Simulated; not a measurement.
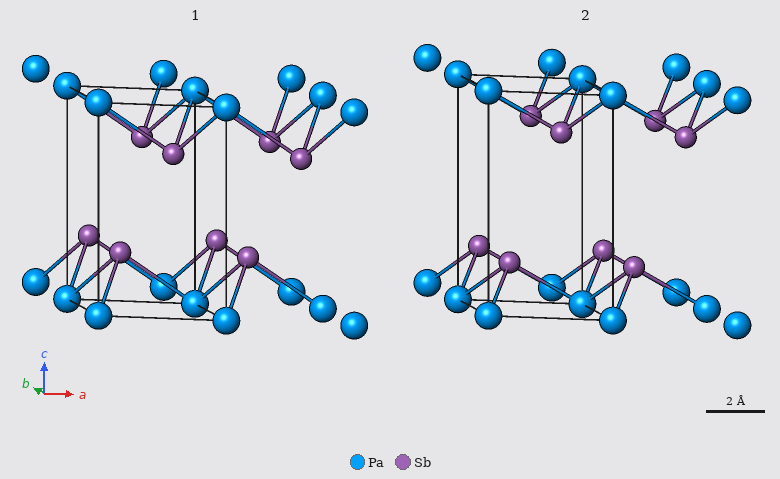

Two geometries of a crystal of PaSb₂ (built on the CdI2 type) (coarse preliminary run), drawn at one scale. One is the start of a relaxation, the other its converged end. Style: ball-and-stick. Shown: the cell of the calculation, repeated 2 × 2 × 1 with one cell outlined, slightly off an axis.

Theory: DFT PBEsol, scalar-relativistic, plane waves, PAW. Settings: plane-wave cutoff 420 eV; k-point mesh 6 × 6 × 4; occupations gaussian; smearing width 0.05 eV; collinear spin; cell relaxed at fixed volume; force threshold 0.04 eV/Å; at most 40 steps.

Question: Which one is relaxed?

Answer: Structure 2 is the relaxed one. After 5 accepted moves (6 points after the start) the energy has fallen by 0.720 eV per cell of the calculation. The largest force component goes from 1.4 to 0.015 eV/Å. Pressure: −8.00 GPa at the start and −0.52 GPa at the end. At 1 point the geometry stayed and the basis and grid were re-selected for the new cell (energy shift of 0.1 meV per cell of the calculation at most each time). The largest moves relative to the cell, 0.44 Å, are those of Sb atoms. Pa stays in place. The drawn cell changes at constant volume: a = b 4.600 → 4.477 Å (−2.7 %), c 7.420 → 7.831 Å (+5.5 %). Near-neighbour distances that change, for instance: Pa–Sb 3.248 → 3.005 Å. Among the angles between lasting bonds that change: Sb–Pa–Sb 89.8° → 83.7°, Pa–Sb–Pa 90.2° → 96.3°, Sb–Pa–Sb 90.2° → 96.3°. The space group stays P-3m1 (No. 164). The run took about 3 core-minutes on a shared host.
